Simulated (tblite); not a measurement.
**Geometry relaxation of C$_{3}$H$_{4}$ClO$_{2}$Si (part 1 of 3)**

The run: geometry relaxation of C$_{3}$H$_{4}$ClO$_{2}$Si, multiplicity 2, SMILES ClC1=CO[SiH]OC1. Method and program: GFN2-xTB geometry optimisation, gas phase (tblite 0.8.0).

It belongs to a series of runs on one base structure; here: H removed from Si.

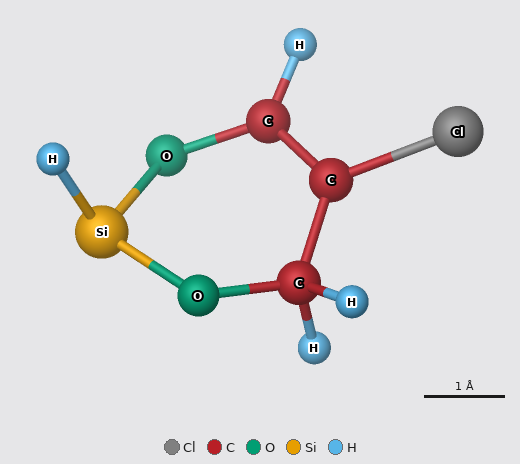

Figure 1. The structure as given in the input (ball-and-stick view, seen at a tilt).

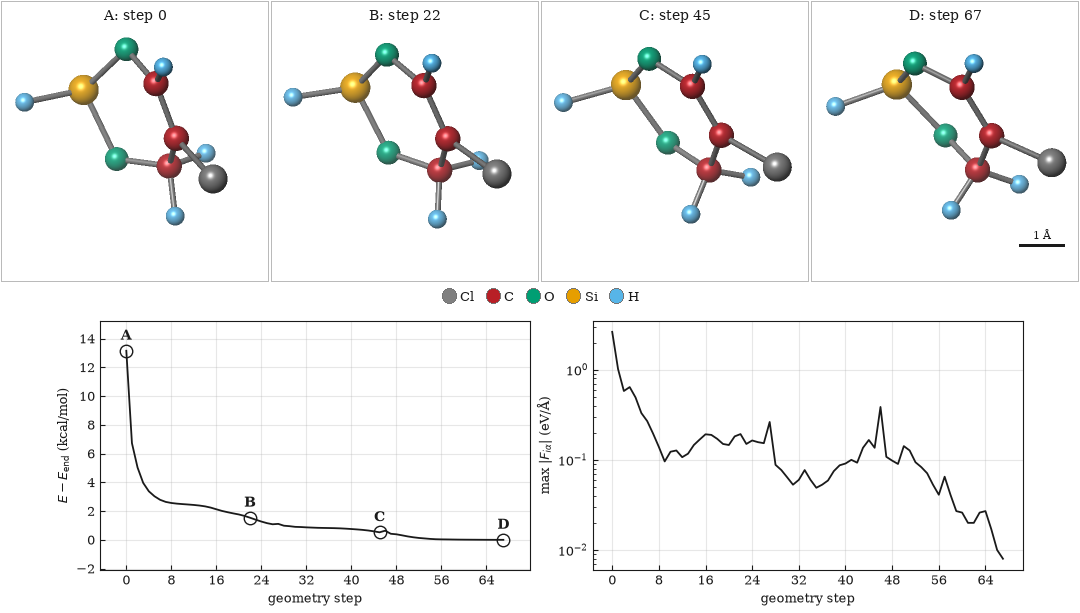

Figure 2. Frames of the relaxation (ball-and-stick view, seen at a tilt) above the curves, on which the letters mark them (steps are counted from 0).

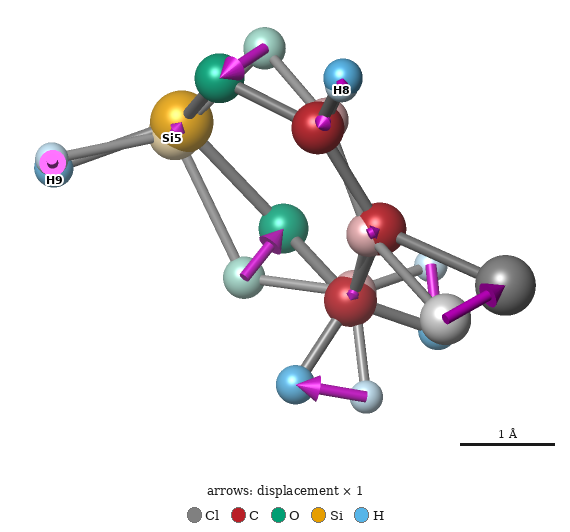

Figure 3. Start (faint) and end (solid) with the displacements as pink arrows, at true length (ball-and-stick view, seen at a tilt). The two geometries are laid on each other by the best rigid fit. After 67 geometry steps the energy has fallen by 13.2 kcal/mol. The largest force component goes from 2.6 to 0.008 eV/Å. The atom that moves furthest after the best rigid fit is Cl1 (0.83 Å). Largest moves by element: Cl 0.83 Å, H 0.78 Å, O 0.74 Å, C 0.18 Å, Si 0.15 Å. Among the contacts that change: Si5–O6 1.711 → 1.628 Å, O4–Si5 1.736 → 1.653 Å, C3–O4 1.405 → 1.343 Å, O6–C7 1.353 → 1.409 Å. Among the angles that change: O6–Si5–H9 104.2° → 114.6°, O4–C3–H8 122.3° → 113.9°, C3–O4–Si5 115.3° → 121.9°. (Atoms are counted from 1 in the order of the input.)

These pictures come from the run below.

### The input
```
{"job": {"kind": "relax", "xc": "GFN2-xTB", "basis": "xTB"}, "charge": 0, "multiplicity": 2}
Cl     0.521500    -2.133100     1.579600
C      0.286500    -0.847100     0.386900
C      1.349400    -0.220900    -0.100100
O      1.225000     0.807400    -1.049000
Si    -0.194100     1.795200    -0.889100
O     -1.391000     0.795300    -0.185700
C     -1.064400    -0.507400    -0.021600
H      2.323000    -0.551000     0.282900
H      0.082400     2.817700     0.150200
H     -1.373200    -1.044300    -0.956200
H     -1.759500    -0.909100     0.776000
```

The first line tells a small driver script what to run in tblite; the rest is the geometry in Å.

Launch command:
```bash
OMP_NUM_THREADS=1 python <driver script> task.json out
```

### Log
```
step      E/eV     max force
  0    -622.37834    3.458
  1    -622.65706    1.159
  2    -622.73070    0.799
  3    -622.77696    0.704
  4    -622.80226    0.514
  5    -622.81722    0.337
  6    -622.82792    0.295
  7    -622.83427    0.205
  8    -622.83756    0.162
  9    -622.83954    0.110
 10    -622.84093    0.123
 11    -622.84214    0.127
 12    -622.84350    0.108
 13    -622.84527    0.122
 14    -622.84777    0.157
 15    -622.85148    0.177
 16    -622.85655    0.214
 17    -622.86149    0.230
 18    -622.86537    0.210
 19    -622.86894    0.191
 20    -622.87219    0.190
 21    -622.87657    0.218
 22    -622.88207    0.207
 23    -622.88798    0.229
 24    -622.89356    0.193
 25    -622.89838    0.189
 26    -622.90176    0.202
 27    -622.90057    0.279
 28    -622.90609    0.111
 29    -622.90749    0.097
 30    -622.90953    0.086
 31    -622.91009    0.072
 32    -622.91108    0.078
 33    -622.91177    0.091
 34    -622.91243    0.073
 35    -622.91281    0.064
 36    -622.91312    0.068
 37    -622.91349    0.067
 38    -622.91410    0.090
 39    -622.91500    0.110
 40    -622.91611    0.102
 41    -622.91732    0.113
 42    -622.91870    0.121
 43    -622.92058    0.153
 44    -622.92313    0.185
 45    -622.92602    0.147
 46    -622.92110    0.414
 47    -622.93045    0.143
 48    -622.93202    0.109
 49    -622.93511    0.102
 50    -622.93839    0.154
 51    -622.94101    0.146
 52    -622.94305    0.115
 53    -622.94445    0.114
 54    -622.94593    0.091
 55    -622.94689    0.061
 56    -622.94732    0.052
 57    -622.94752    0.076
 58    -622.94779    0.043
 59    -622.94803    0.028
 60    -622.94818    0.034
 61    -622.94829    0.025
 62    -622.94837    0.023
 63    -622.94849    0.027
 64    -622.94860    0.028
 65    -622.94866    0.017
 66    -622.94869    0.011
 67    -622.94870    0.009
```

### Trajectory as extended XYZ (Å, eV, eV/Å), 68 frames, from step=0 to step=67
```
11
Properties=species:S:1:pos:R:3:forces:R:3 step=0 energy=-622.37834
Cl    0.5215   -2.1331    1.5796   -0.2130   0.5860  -0.6020
C     0.2865   -0.8471    0.3869    1.2120  -0.3020   0.2950
C     1.3494   -0.2209   -0.1001    0.1830   0.5510  -0.5340
O     1.2250    0.8074   -1.0490   -0.9270  -0.5280   1.6480
Si   -0.1941    1.7952   -0.8891    0.3890  -1.1060   0.7720
O    -1.3910    0.7953   -0.1857    1.4770   2.3610  -0.7980
C    -1.0644   -0.5074   -0.0216   -2.6270  -2.1910   0.5040
H     2.3230   -0.5510    0.2829   -0.0870   0.7420  -0.6800
H     0.0824    2.8177    0.1502   -0.1130  -0.3320  -0.4190
H    -1.3732   -1.0443   -0.9562    0.4020  -0.0380   0.3300
H    -1.7595   -0.9091    0.7760    0.3030   0.2550  -0.5150
11
Properties=species:S:1:pos:R:3:forces:R:3 step=1 energy=-622.65706
Cl    0.5184   -2.1247    1.5710   -0.0840   0.3380  -0.3630
C     0.3038   -0.8514    0.3911   -0.2920  -0.1510  -0.0280
C     1.3520   -0.2131   -0.1077    0.0060   0.1210  -0.1170
O     1.2117    0.7999   -1.0254   -0.5310  -0.1640   1.0170
Si   -0.1886    1.7794   -0.8781    0.5160  -0.5120   0.4300
O    -1.3699    0.8290   -0.1971    0.9170   0.2310  -0.2410
C    -1.1020   -0.5387   -0.0144   -0.2680  -0.1030   0.0570
H     2.3217   -0.5404    0.2732    0.1030   0.6920  -0.6130
H     0.0807    2.8130    0.1442   -0.0640  -0.2570  -0.3470
H    -1.3675   -1.0449   -0.9515    0.1160  -0.1750   0.0130
H    -1.7552   -0.9054    0.7687   -0.4190  -0.0200   0.1920
11
Properties=species:S:1:pos:R:3:forces:R:3 step=2 energy=-622.73070
Cl    0.5163   -2.1170    1.5627   -0.0450   0.1280  -0.1840
C     0.3012   -0.8550    0.3913   -0.1480   0.0590  -0.2090
C     1.3526   -0.2095   -0.1112   -0.4620  -0.4180   0.3680
O     1.1995    0.7955   -1.0023   -0.1340   0.1560   0.4180
Si   -0.1779    1.7671   -0.8681    0.5280  -0.0230   0.0830
O    -1.3491    0.8389   -0.2035    0.3270  -0.4450   0.0780
C    -1.1132   -0.5458   -0.0121    0.2240   0.2830  -0.0290
H     2.3235   -0.5255    0.2600    0.2180   0.5800  -0.5050
H     0.0793    2.8073    0.1367   -0.0180  -0.1410  -0.2240
H    -1.3644   -1.0483   -0.9505    0.0090  -0.1740  -0.0450
H    -1.7624   -0.9052    0.7711   -0.5000  -0.0040   0.2470
11
Properties=species:S:1:pos:R:3:forces:R:3 step=3 energy=-622.77696
Cl    0.5140   -2.1095    1.5537   -0.0250  -0.0770  -0.0250
C     0.2993   -0.8560    0.3874   -0.6410  -0.2810   0.0740
C     1.3432   -0.2158   -0.1058    0.0820  -0.1280   0.1970
O     1.1891    0.7958   -0.9793    0.2920   0.1440   0.0510
Si   -0.1607    1.7588   -0.8602    0.2690   0.2860  -0.1910
O    -1.3295    0.8386   -0.2064   -0.0970  -0.6040   0.2330
C    -1.1189   -0.5474   -0.0106    0.2890   0.2560   0.0170
H     2.3288   -0.5047    0.2416    0.1850   0.4250  -0.3760
H     0.0780    2.8010    0.1275    0.0240   0.0330  -0.0480
H    -1.3619   -1.0537   -0.9503   -0.0440  -0.1420  -0.0090
H    -1.7759   -0.9047    0.7765   -0.3330   0.0890   0.0770
11
Properties=species:S:1:pos:R:3:forces:R:3 step=4 energy=-622.80226
Cl    0.5120   -2.1063    1.5479   -0.0330  -0.2500   0.1110
C     0.2871   -0.8625    0.3876    0.0640  -0.0460  -0.0330
C     1.3411   -0.2199   -0.1008   -0.3270  -0.2220   0.2570
O     1.1881    0.7977   -0.9645    0.4920   0.1000  -0.1120
Si   -0.1468    1.7583   -0.8587   -0.1240   0.2000  -0.2240
O    -1.3193    0.8305   -0.2047   -0.1000  -0.2200   0.1410
C    -1.1197   -0.5463   -0.0089   -0.0010  -0.0120   0.0330
H     2.3347   -0.4853    0.2245    0.2320   0.2470  -0.2180
H     0.0776    2.7981    0.1215    0.0440   0.1590   0.0730
H    -1.3610   -1.0591   -0.9500   -0.0640  -0.1010   0.0550
H    -1.7884   -0.9024    0.7799   -0.1820   0.1450  -0.0820
11
Properties=species:S:1:pos:R:3:forces:R:3 step=5 energy=-622.81722
Cl    0.5104   -2.1090    1.5468   -0.0420  -0.2880   0.1330
C     0.2825   -0.8666    0.3871    0.0150  -0.1640   0.1050
C     1.3343   -0.2254   -0.0942    0.0810   0.0930   0.0070
O     1.1959    0.8000   -0.9581    0.3300   0.0470  -0.0470
Si   -0.1422    1.7607   -0.8614   -0.1990   0.0130  -0.1530
O    -1.3150    0.8236   -0.2018   -0.0150   0.1040   0.0270
C    -1.1209   -0.5464   -0.0074   -0.1150  -0.1740   0.0200
H     2.3418   -0.4710    0.2119    0.0820   0.1410  -0.1390
H     0.0782    2.7993    0.1196    0.0360   0.1710   0.0820
H    -1.3615   -1.0637   -0.9487   -0.0680  -0.0820   0.0860
H    -1.7979   -0.8987    0.7802   -0.1040   0.1400  -0.1220
11
Properties=species:S:1:pos:R:3:forces:R:3 step=6 energy=-622.82792
Cl    0.5084   -2.1163    1.5483   -0.0470  -0.2690   0.1110
C     0.2784   -0.8730    0.3889    0.1970  -0.0710   0.0750
C     1.3317   -0.2274   -0.0894    0.1010   0.1580  -0.0720
O     1.2069    0.8028   -0.9536    0.0660   0.0620   0.0240
Si   -0.1418    1.7623   -0.8659   -0.1100  -0.0860  -0.0430
O    -1.3115    0.8202   -0.1993    0.0450   0.2060  -0.0470
C    -1.1233   -0.5494   -0.0061   -0.1250  -0.1690   0.0180
H     2.3482   -0.4574    0.1995    0.0120   0.0340  -0.0470
H     0.0792    2.8032    0.1194    0.0150   0.1030   0.0130
H    -1.3632   -1.0687   -0.9462   -0.0780  -0.0710   0.0700
H    -1.8075   -0.8935    0.7785   -0.0760   0.1050  -0.1020
11
Properties=species:S:1:pos:R:3:forces:R:3 step=7 energy=-622.83427
Cl    0.5061   -2.1260    1.5511   -0.0400  -0.1960   0.0440
C     0.2792   -0.8782    0.3909    0.1640  -0.0160   0.0470
C     1.3310   -0.2265   -0.0870    0.1230   0.1420  -0.0810
O     1.2149    0.8062   -0.9500   -0.1040   0.0710   0.0550
Si   -0.1424    1.7621   -0.8696   -0.0140  -0.0570   0.0330
O    -1.3084    0.8204   -0.1982    0.0490   0.1090  -0.0610
C    -1.1262   -0.5533   -0.0050   -0.0060  -0.0560   0.0140
H     2.3530   -0.4474    0.1902   -0.0210  -0.0330   0.0140
H     0.0801    2.8073    0.1191   -0.0050   0.0300  -0.0620
H    -1.3659   -1.0737   -0.9435   -0.0770  -0.0590   0.0470
H    -1.8160   -0.8882    0.7760   -0.0670   0.0650  -0.0500
11
Properties=species:S:1:pos:R:3:forces:R:3 step=8 energy=-622.83756
Cl    0.5042   -2.1349    1.5534   -0.0290  -0.1100  -0.0320
C     0.2825   -0.8811    0.3927    0.0970   0.0210   0.0180
C     1.3324   -0.2240   -0.0867    0.0580   0.0580  -0.0270
O     1.2176    0.8095   -0.9474   -0.1390   0.0650   0.0520
Si   -0.1430    1.7616   -0.8711    0.0240   0.0070   0.0510
O    -1.3063    0.8214   -0.1984    0.0290  -0.0110  -0.0480
C    -1.1271   -0.5558   -0.0042    0.0780   0.0250   0.0140
H     2.3554   -0.4427    0.1855   -0.0010  -0.0560   0.0400
H     0.0805    2.8101    0.1177   -0.0140  -0.0020  -0.0940
H    -1.3689   -1.0774   -0.9413   -0.0590  -0.0430   0.0410
H    -1.8219   -0.8842    0.7739   -0.0440   0.0450  -0.0150
11
Properties=species:S:1:pos:R:3:forces:R:3 step=9 energy=-622.83954
Cl    0.5026   -2.1423    1.5541   -0.0170  -0.0410  -0.0920
C     0.2862   -0.8824    0.3941    0.0170   0.0260   0.0060
C     1.3342   -0.2215   -0.0869    0.0110  -0.0110   0.0260
O     1.2169    0.8127   -0.9452   -0.0930   0.0380   0.0410
Si   -0.1433    1.7617   -0.8713    0.0110   0.0520   0.0330
O    -1.3048    0.8218   -0.1994    0.0060  -0.0780  -0.0320
C    -1.1261   -0.5569   -0.0034    0.0960   0.0510   0.0150
H     2.3569   -0.4412    0.1837    0.0200  -0.0520   0.0410
H     0.0805    2.8119    0.1152   -0.0150   0.0050  -0.0880
H    -1.3718   -1.0804   -0.9390   -0.0290  -0.0250   0.0470
H    -1.8260   -0.8809    0.7722   -0.0070   0.0370   0.0030
11
Properties=species:S:1:pos:R:3:forces:R:3 step=10 energy=-622.84093
Cl    0.5011   -2.1483    1.5528   -0.0060  -0.0020  -0.1230
C     0.2893   -0.8828    0.3953   -0.0360   0.0170   0.0010
C     1.3359   -0.2198   -0.0867   -0.0160  -0.0460   0.0560
O     1.2148    0.8155   -0.9430   -0.0220   0.0040   0.0360
Si   -0.1436    1.7627   -0.8708   -0.0190   0.0560   0.0000
O    -1.3036    0.8210   -0.2009   -0.0110  -0.0800  -0.0250
C    -1.1240   -0.5570   -0.0025    0.0610   0.0370   0.0140
H     2.3583   -0.4413    0.1833    0.0280  -0.0380   0.0310
H     0.0802    2.8133    0.1119   -0.0130   0.0330  -0.0580
H    -1.3743   -1.0829   -0.9364    0.0030  -0.0140   0.0520
H    -1.8287   -0.8778    0.7709    0.0310   0.0330   0.0160
11
Properties=species:S:1:pos:R:3:forces:R:3 step=11 energy=-622.84214
Cl    0.4997   -2.1535    1.5492    0.0030   0.0070  -0.1270
C     0.2914   -0.8830    0.3965   -0.0580   0.0060  -0.0020
C     1.3373   -0.2190   -0.0856   -0.0230  -0.0480   0.0620
O     1.2125    0.8179   -0.9402    0.0420  -0.0230   0.0370
Si   -0.1444    1.7643   -0.8703   -0.0400   0.0280  -0.0320
O    -1.3027    0.8193   -0.2028   -0.0240  -0.0370  -0.0240
C    -1.1213   -0.5567   -0.0015    0.0020   0.0100   0.0100
H     2.3598   -0.4422    0.1837    0.0200  -0.0220   0.0190
H     0.0797    2.8154    0.1080   -0.0110   0.0660  -0.0240
H    -1.3763   -1.0853   -0.9332    0.0300  -0.0120   0.0470
H    -1.8301   -0.8745    0.7701    0.0590   0.0260   0.0330
11
Properties=species:S:1:pos:R:3:forces:R:3 step=12 energy=-622.84350
Cl    0.4982   -2.1594    1.5428    0.0110  -0.0080  -0.1070
C     0.2928   -0.8830    0.3978   -0.0560  -0.0040  -0.0060
C     1.3386   -0.2187   -0.0834   -0.0170  -0.0270   0.0480
O     1.2106    0.8200   -0.9361    0.0880  -0.0340   0.0410
Si   -0.1460    1.7663   -0.8704   -0.0370  -0.0170  -0.0540
O    -1.3021    0.8171   -0.2055   -0.0380   0.0280  -0.0260
C    -1.1186   -0.5564   -0.0001   -0.0630  -0.0160   0.0050
H     2.3617   -0.4437    0.1845    0.0000  -0.0080   0.0080
H     0.0789    2.8190    0.1031   -0.0110   0.0890   0.0040
H    -1.3780   -1.0883   -0.9286    0.0500  -0.0170   0.0280
H    -1.8307   -0.8703    0.7699    0.0740   0.0140   0.0610
11
Properties=species:S:1:pos:R:3:forces:R:3 step=13 energy=-622.84527
Cl    0.4964   -2.1673    1.5321    0.0190  -0.0440  -0.0650
C     0.2935   -0.8831    0.3993   -0.0360  -0.0080  -0.0140
C     1.3399   -0.2189   -0.0796   -0.0060   0.0100   0.0190
O     1.2095    0.8224   -0.9297    0.1130  -0.0210   0.0420
Si   -0.1484    1.7685   -0.8714   -0.0030  -0.0620  -0.0580
O    -1.3019    0.8146   -0.2096   -0.0530   0.0940  -0.0290
C    -1.1161   -0.5559    0.0017   -0.1170  -0.0270  -0.0010
H     2.3643   -0.4456    0.1856   -0.0290   0.0020   0.0010
H     0.0775    2.8254    0.0966   -0.0180   0.0890   0.0130
H    -1.3792   -1.0927   -0.9222    0.0580  -0.0280  -0.0050
H    -1.8302   -0.8646    0.7712    0.0730  -0.0040   0.0970
11
Properties=species:S:1:pos:R:3:forces:R:3 step=14 energy=-622.84777
Cl    0.4942   -2.1799    1.5154    0.0240  -0.0910  -0.0100
C     0.2936   -0.8833    0.4010   -0.0060  -0.0050  -0.0230
C     1.3415   -0.2191   -0.0735    0.0060   0.0520  -0.0200
O     1.2099    0.8257   -0.9195    0.1180   0.0180   0.0370
Si   -0.1512    1.7707   -0.8739    0.0570  -0.0920  -0.0380
O    -1.3027    0.8123   -0.2160   -0.0660   0.1390  -0.0320
C    -1.1143   -0.5554    0.0043   -0.1460  -0.0180  -0.0060
H     2.3675   -0.4482    0.1870   -0.0630   0.0050   0.0000
H     0.0751    2.8362    0.0870   -0.0320   0.0570  -0.0030
H    -1.3799   -1.0998   -0.9131    0.0510  -0.0370  -0.0440
H    -1.8284   -0.8564    0.7752    0.0560  -0.0270   0.1380
11
Properties=species:S:1:pos:R:3:forces:R:3 step=15 energy=-622.85148
Cl    0.4913   -2.2011    1.4892    0.0250  -0.1290   0.0430
C     0.2935   -0.8836    0.4031    0.0240   0.0010  -0.0300
C     1.3438   -0.2188   -0.0642    0.0100   0.0870  -0.0600
O     1.2129    0.8316   -0.9029    0.1070   0.0830   0.0260
Si   -0.1540    1.7727   -0.8782    0.1330  -0.0970   0.0070
O    -1.3053    0.8106   -0.2264   -0.0660   0.1410  -0.0350
C    -1.1137   -0.5542    0.0083   -0.1360   0.0100  -0.0060
H     2.3713   -0.4520    0.1891   -0.0950   0.0000   0.0070
H     0.0707    2.8535    0.0716   -0.0530  -0.0120  -0.0430
H    -1.3802   -1.1117   -0.9000    0.0230  -0.0340  -0.0760
H    -1.8248   -0.8443    0.7844    0.0280  -0.0490   0.1680
11
Properties=species:S:1:pos:R:3:forces:R:3 step=16 energy=-622.85655
Cl    0.4874   -2.2346    1.4507    0.0200  -0.1230   0.0650
C     0.2932   -0.8839    0.4054    0.0420   0.0020  -0.0300
C     1.3468   -0.2173   -0.0513    0.0010   0.0980  -0.0920
O     1.2195    0.8421   -0.8777    0.0860   0.1570   0.0160
Si   -0.1554    1.7744   -0.8843    0.1920  -0.0740   0.0600
O    -1.3104    0.8099   -0.2425   -0.0380   0.0800  -0.0330
C    -1.1151   -0.5520    0.0141   -0.0820   0.0390   0.0000
H     2.3754   -0.4576    0.1924   -0.1170  -0.0110   0.0200
H     0.0630    2.8787    0.0477   -0.0790  -0.1080  -0.0920
H    -1.3801   -1.1296   -0.8818   -0.0280  -0.0020  -0.0760
H    -1.8189   -0.8274    0.8014    0.0010  -0.0590   0.1610
11
Properties=species:S:1:pos:R:3:forces:R:3 step=17 energy=-622.86149
Cl    0.4838   -2.2713    1.4098    0.0090  -0.0550   0.0420
C     0.2929   -0.8841    0.4072    0.0380  -0.0030  -0.0270
C     1.3494   -0.2145   -0.0388   -0.0160   0.0740  -0.0950
O     1.2287    0.8558   -0.8504    0.0760   0.1890   0.0190
Si   -0.1533    1.7748   -0.8897    0.1770  -0.0330   0.0830
O    -1.3164    0.8102   -0.2604    0.0170  -0.0210  -0.0230
C    -1.1183   -0.5489    0.0204    0.0010   0.0410   0.0160
H     2.3776   -0.4637    0.1964   -0.1110  -0.0240   0.0320
H     0.0531    2.9034    0.0205   -0.0930  -0.1780  -0.1130
H    -1.3802   -1.1484   -0.8638   -0.0880   0.0540  -0.0340
H    -1.8118   -0.8106    0.8228   -0.0090  -0.0450   0.0980
11
Properties=species:S:1:pos:R:3:forces:R:3 step=18 energy=-622.86537
Cl    0.4822   -2.2938    1.3844    0.0030   0.0130   0.0080
C     0.2926   -0.8841    0.4073    0.0140   0.0030  -0.0350
C     1.3502   -0.2118   -0.0327   -0.0260   0.0320  -0.0660
O     1.2368    0.8672   -0.8327    0.0920   0.1570   0.0330
Si   -0.1484    1.7737   -0.8918    0.0800  -0.0030   0.0460
O    -1.3201    0.8109   -0.2721    0.0680  -0.0930  -0.0060
C    -1.1217   -0.5464    0.0245    0.0710   0.0200   0.0330
H     2.3762   -0.4681    0.1996   -0.0760  -0.0350   0.0370
H     0.0449    2.9154    0.0019   -0.0890  -0.1710  -0.0840
H    -1.3809   -1.1585   -0.8536   -0.1310   0.0930   0.0170
H    -1.8062   -0.8018    0.8391   -0.0060  -0.0160   0.0180
```

Cost: the GFN2-xTB geometry optimisation behind this (11 atoms in its input) took 0.63 s of wall time on one thread of Arm Neoverse N1, with a peak memory of 0.18 GiB. The host was shared with other jobs.
